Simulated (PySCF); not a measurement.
## Electronic structure of C6H12P2 (SMILES CC#CP(CC)CP) in real space

Input file:

```
{"job": {"kind": "nmr", "xc": "PBE0", "basis": "pcSseg-1"}, "charge": 0, "multiplicity": 1}
C      3.283145    -2.154713     0.398563
C      1.943060    -1.599841     0.455577
C      0.817184    -1.133792     0.489957
P     -0.825675    -0.507120     0.700961
C     -0.535657     1.287513     0.289249
C      0.276455     2.005059     1.355562
C     -1.602508    -1.088130    -0.882726
P     -1.838391    -2.926739    -1.049854
H      4.014587    -1.395385     0.080240
H      3.330208    -2.986094    -0.322554
H      3.600512    -2.541939     1.379794
H     -1.540406     1.735479     0.198731
H     -0.052647     1.365339    -0.698900
H      0.403249     3.069986     1.106564
H     -0.211462     1.944793     2.340859
H      1.279290     1.561035     1.452331
H     -1.033924    -0.739481    -1.761040
H     -2.603255    -0.627804    -0.941114
H     -2.335600    -3.159798     0.271263
H     -0.505524    -3.305996    -0.698632
```

Command:

```sh
OMP_NUM_THREADS=1 python probes_run.py task.json out
```

Geometry: PBE0-D3(BJ)/def2-SVP.

Method: PBE0/pcSseg-1, SCF density, gas phase, non-relativistic (PySCF 2.14.0).

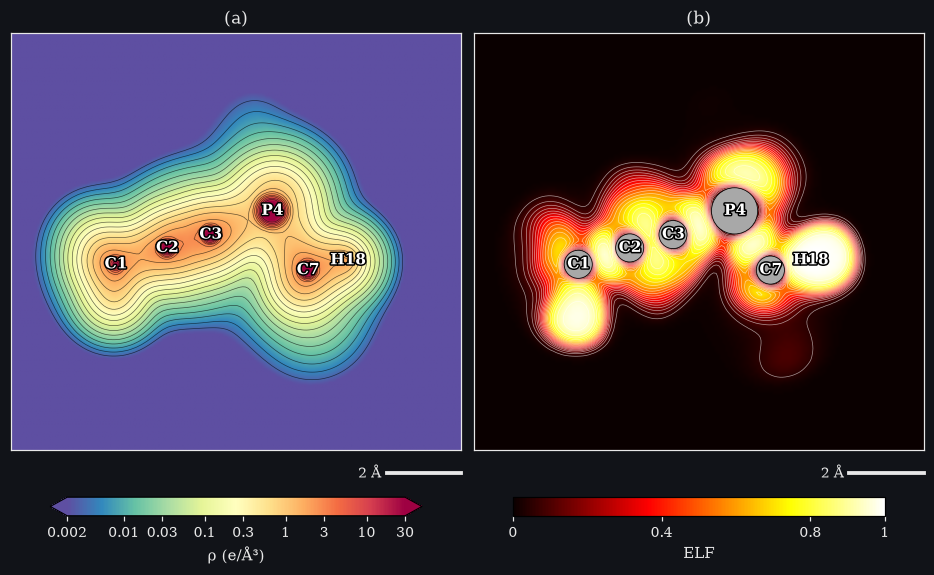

Figure 1. (a) electron density; (b) ELF on the plane of atoms C3, P4 and C7. Grey discs cover the atomic cores in the ELF map.

> Read the bonding off the picture.

- Atoms in the plane: C, P and H.
- C–C (1.22 Å): ρ is about 2.6 e/Å³ halfway; the ELF peaks at about 0.85 between the atoms; a short, multiple covalent bond.
- C–P (1.77 Å): ρ is about 1.2 e/Å³ halfway; the ELF peaks at about 0.95 between the atoms: a shared electron pair.
- C–H (1.10 Å): ρ at the midpoint is about 1.9 e/Å³; the ELF climbs to about 1 towards the hydrogen, as it does in any bond to H: an ordinary covalent bond to hydrogen.
- C–P (1.86 Å): the density is about 1.1 e/Å³ at the midpoint; the ELF peaks at about 0.95 between the atoms; a covalent bond.
- The ELF also peaks beside P4, away from the bonds: lone-pair regions.

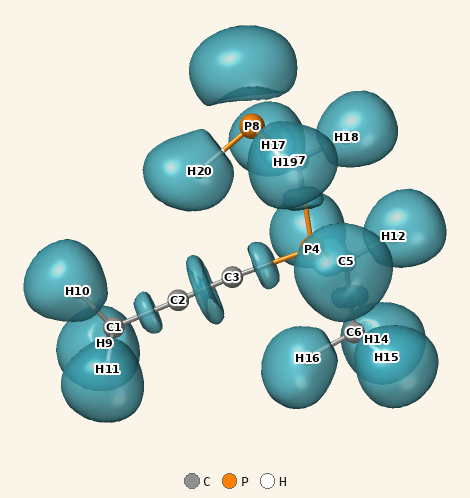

Figure 2. Isosurface of the electron localisation function at 0.85 (cyan), seen at a tilt. Core shells and regions of very low density are left out.

> What do the ELF domains correspond to?

The ELF exceeds this value in three regions between bonded C–C atoms (shared pairs), four regions between bonded C–P atoms (shared pairs), twelve regions around hydrogen nuclei and two lobes on P, pointing away from the bonds (lone pairs).

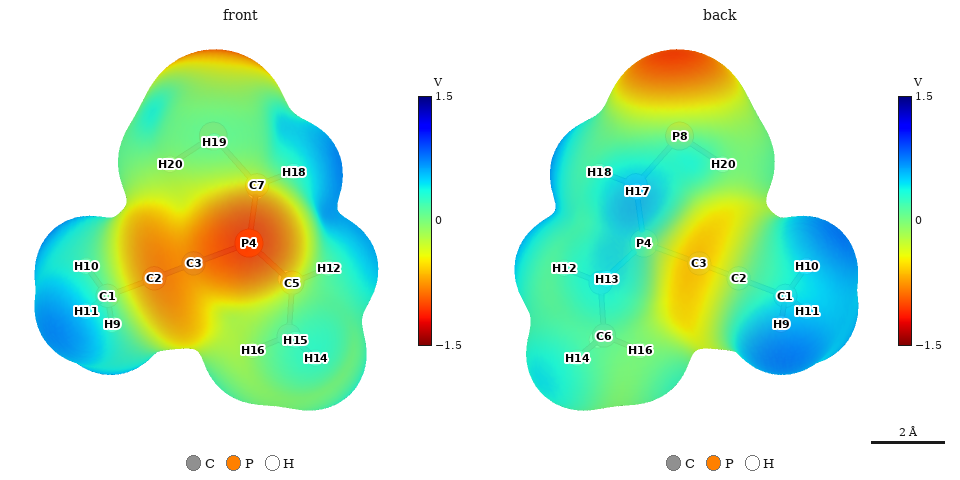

Figure 3. The electrostatic potential painted on the density surface at 0.001 e/bohr³, seen from the front and from behind; the colour scale runs from red (negative) to blue (positive).

> Which sites attract a positive test charge, and which a negative one?

A positive charge is drawn to the negative regions and a negative charge to the positive ones. The most negative region (about −1.0 V) lies over P4 and P8, the most positive (about +0.8 V) over H9, H10 and H11.

> How polar is the molecule by this calculation?

Its dipole moment is 2.07 D.

The PBE0/pcSseg-1 NMR shielding run behind this (20 atoms in its input) took 42 s on one thread of Arm Neoverse V2, with a peak memory of 0.94 GiB. The host was shared with other jobs.
